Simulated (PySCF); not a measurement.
**Excited-state calculation, with input and output: SiNH$_{5}$**

System: SiNH$_{5}$, SMILES N[SiH3].
Method: TDDFT BHandHLYP/def2-SVP, vertical, gas phase, core orbitals frozen in the response (PySCF 2.14.0).

The geometry comes from this level: GFN2-xTB. It belongs to a series of runs on one base structure; here: BHandHLYP/def2-SVP; 1 states.

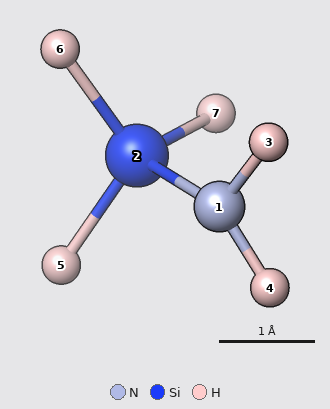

The structure (ball-and-stick view, seen at a tilt; atoms are numbered from 1 in the order of the input).

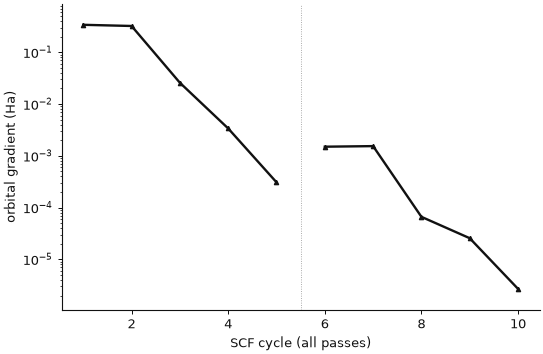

Convergence of the self-consistent field: orbital gradient against the SCF cycle. The dotted line marks the change from a coarse to the final integration grid. The first 5 cycles use a coarse grid, the final grid takes over at cycle 6, and the field converges after 10 cycles in all.

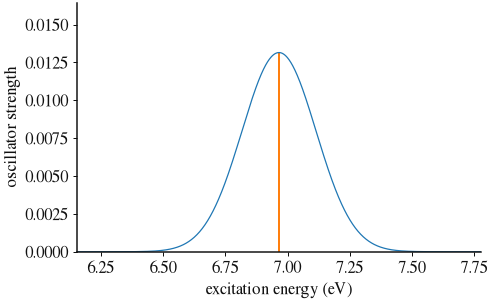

Computed excitations as sticks (degenerate states added up, dark ones marked on the axis), with a Gaussian envelope of 0.35 eV full width at half maximum, scaled to the tallest. Of the 1 states the lowest lies at 6.97 eV (f = 0.013); the strongest line is at 6.97 eV, or 178 nm (f = 0.013).

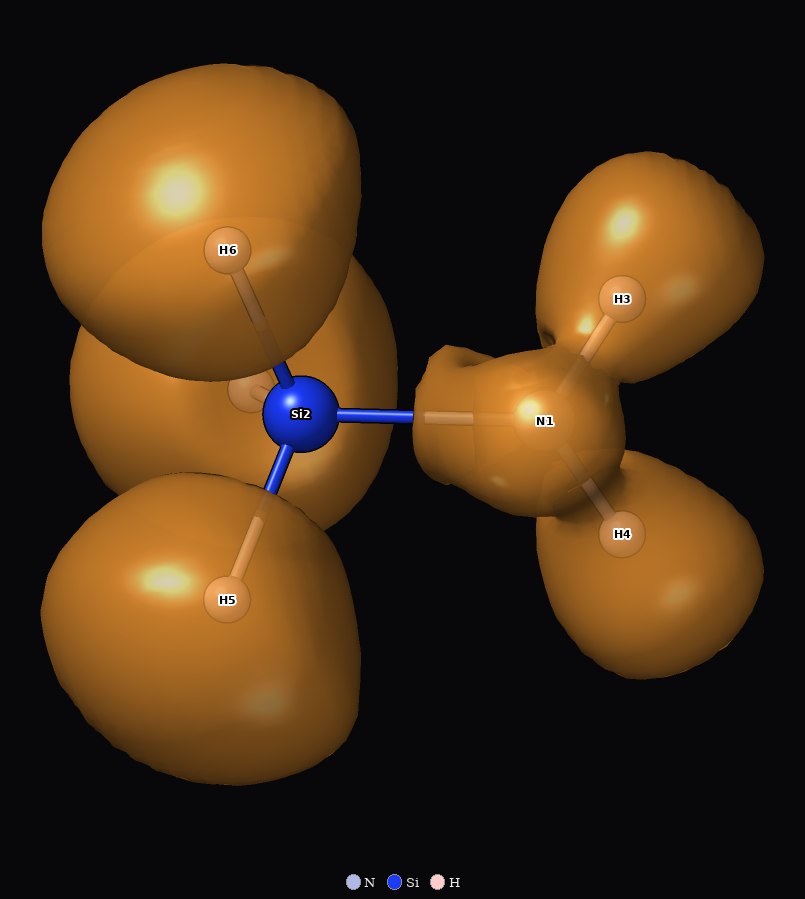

Isosurface of the electron localisation function at 0.8 (orange), seen face on. Only the valence region is drawn (cores and ρ < 0.01 e/Å³ removed). Values along the shortest contacts: N–H (1.01 Å): the ELF climbs to about 1 towards the hydrogen, as it does in any bond to H (a covalent bond by its length).

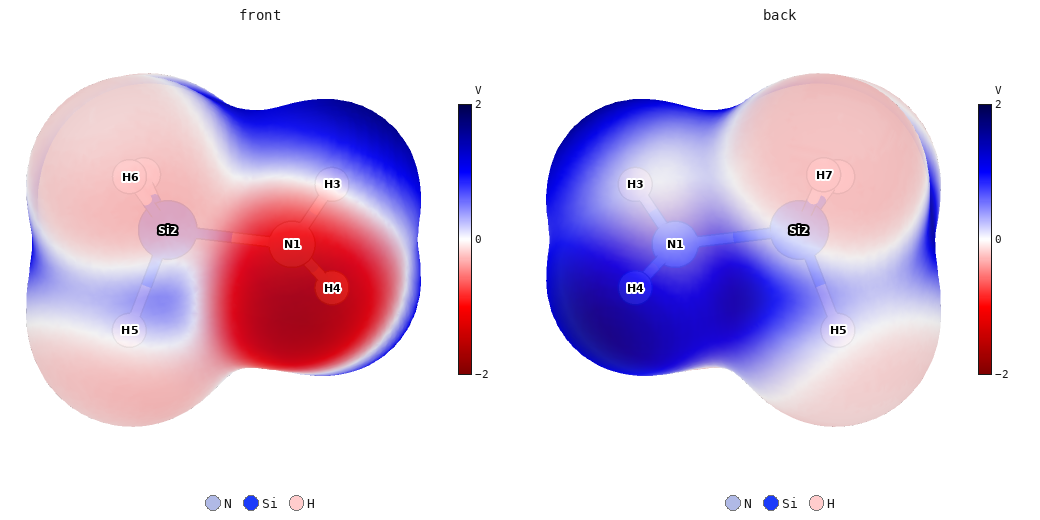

The electrostatic potential painted on the density surface at 0.002 e/bohr³, seen at a tilt and from behind; red is negative and blue positive. Its dipole moment is 1.22 D.

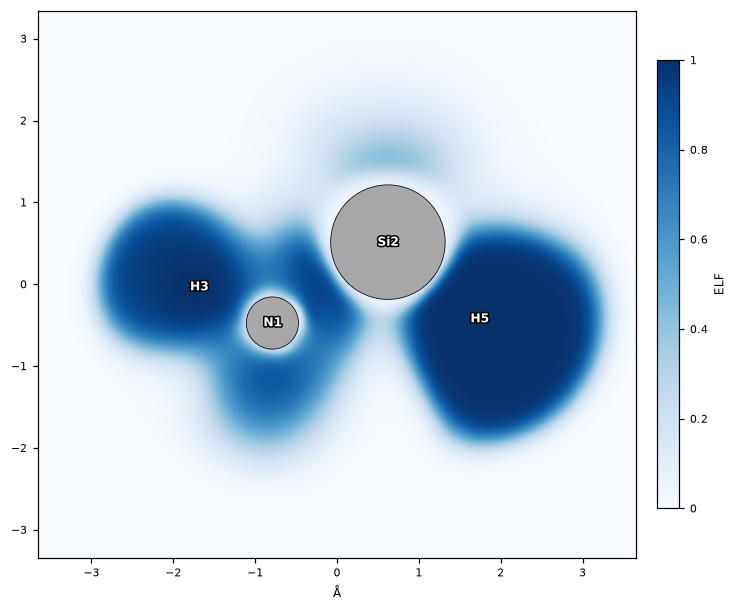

ELF on the plane of atoms N1, Si2 and H5. Grey discs, where drawn, cover atomic cores. Si–H (1.46 Å): the ELF climbs to about 1 towards the hydrogen.

The input and output of the run follow.

Input
```
{"job": {"kind": "uv", "xc": "BHandHLYP", "basis": "def2-SVP", "nstates": 1, "ntriplets": 0, "tda": false}, "charge": 0, "multiplicity": 1}
N      0.982705    -0.184277     0.308346
Si    -0.658239     0.165281    -0.083623
H      1.709408     0.366543    -0.120173
H      1.273943    -1.147788     0.352325
H     -1.446963    -0.640950     0.844551
H     -0.799883     1.602376     0.134964
H     -1.057638    -0.156280    -1.463467
```

The first line tells a small driver script what to run in PySCF; the rest is the geometry in Å.

Command:
```bash
OMP_NUM_THREADS=1 python <driver script> task.json out
```

The program's output
```
coarse grid: 5792 points
cycle   1  E = -347.0375024662  dE = -9.026e-02  |g| = 3.397e-01  |ddm| = 2.249e+00
cycle   2  E = -347.0410661937  dE = -3.564e-03  |g| = 3.223e-01  |ddm| = 5.257e-01
cycle   3  E = -347.0637587335  dE = -2.269e-02  |g| = 2.582e-02  |ddm| = 2.731e-01
cycle   4  E = -347.0639266308  dE = -1.679e-04  |g| = 3.380e-03  |ddm| = 2.836e-02
cycle   5  E = -347.0639299570  dE = -3.326e-06  |g| = 3.082e-04  |ddm| = 5.105e-03
final grid: 49784 points
cycle   6  E = -347.0899266461  dE = -2.734e-06  |g| = 1.500e-03  |ddm| = 4.645e-03
cycle   7  E = -347.0899266659  dE = -1.976e-08  |g| = 1.539e-03  |ddm| = 2.579e-03
cycle   8  E = -347.0899271727  dE = -5.068e-07  |g| = 6.623e-05  |ddm| = 1.176e-03
cycle   9  E = -347.0899271745  dE = -1.788e-09  |g| = 2.559e-05  |ddm| = 1.322e-04
cycle  10  E = -347.0899271747  dE = -2.357e-10  |g| = 2.687e-06  |ddm| = 4.075e-05
converged SCF energy = -347.0899271747

Static polarisability (au): isotropic 29.165, principal 27.261 29.942 30.293

Singlet excitations
state   eV       nm        f      main configurations
  1   6.9657    178.0   0.01315   H->L 0.97
```

Summary

| quantity | value |
| --- | --- |
| outcome | converged |
| total energy | −347.089927 hartree |
| HOMO | −8.53 eV |
| LUMO | 1.81 eV |
| dipole moment | 1.22 D |
| mean polarisability | 29.16 a.u. |
| lowest excitation | 6.97 eV |
| hardware | 1 CPU thread, shared host |
| wall time | 2.6 s |
| peak memory | 0.29 GiB |

Notes

Settings chosen away from the usual ones: BHandHLYP/def2-SVP; 1 states.

Hardware used: one thread of Arm Neoverse V1. The machine was shared with other jobs.
